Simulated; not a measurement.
Run report: BH3, single-point calculation

- system: BH3
- method: B3LYP/def2-SVPD, RKS

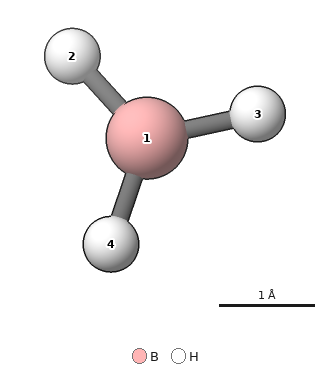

*The structure (ball-and-stick view, seen at a tilt; atoms are numbered from 1 in the order of the input).*

## Input file
```yaml
crystal:
  periodic: [false, false, false]
  atoms:
    - {symbol: B, position_ang: [2.434720, -1.666870, -1.313920]}
    - {symbol: H, position_ang: [3.534510, -1.262770, -1.541050]}
    - {symbol: H, position_ang: [1.535190, -0.896970, -1.163800]}
    - {symbol: H, position_ang: [2.234480, -2.840890, -1.237140]}
basis:
  gaussian:
    orbitals: def2-SVPD
    ghost_atoms: [{symbol: Br, position_ang: [-0.594900, 0.214950, -0.300840]}, {symbol: H, position_ang: [0.594900, -0.214950, 0.300840]}]
hamiltonian:
  xc: {name: B3LYP}
```

Run on 1 thread of Intel Xeon @ 2.50GHz (Skylake/Cascade Lake), 189 GiB of memory available, shared host.

Command:
```bash
dft run input.yaml --threads 1 --pin off --max-ram 2610MiB --events-out events.jsonl --progress --plain --runs-dir runs
```

## What the program printed
```
Functional definition: B3LYP
  name "B3LYP"
  parameter a0 = 0.2
  parameter ax = 0.72
  parameter ac = 0.81
  exchange = (1 - a0 - ax)*slater_x + ax*b88_x + a0*exact_x
  correlation = (1 - ac)*vwn_rpa_c + ac*lyp_c
738 factors; their error is unknown
mean field evaluation 1: about -722.9640 eV, gradient 1.3e1 eV
mean field evaluation 2: about -723.3893 eV, gradient 7.9e0 eV
mean field evaluation 4: about -723.6205 eV, gradient 2.0e-2 eV
mean field evaluation 8: about -723.6154 eV, gradient 1.2e-4 eV
mean field -723.61542496 eV, -26.5923763831 hartree, gradient 1.0e-5 eV, S^2 0.000000; 0 other end points of the search recorded, 0 dependent functions left out
reference -723.61562402 eV, -26.5923836984 hartree; 4, 4 occupied and 89, 89 virtual orbitals, 738 factors
Total energy: -723.61562402 eV, -26.5923836984 hartree
```

## Results in brief

| quantity | value |
| --- | --- |
| outcome | converged |
| total energy | −26.592384 hartree |
| basis functions | 93 |
| SCF solution under orbital rotations | stable |
| wall time | 2.7 s |
| peak memory | 0.14 GiB |
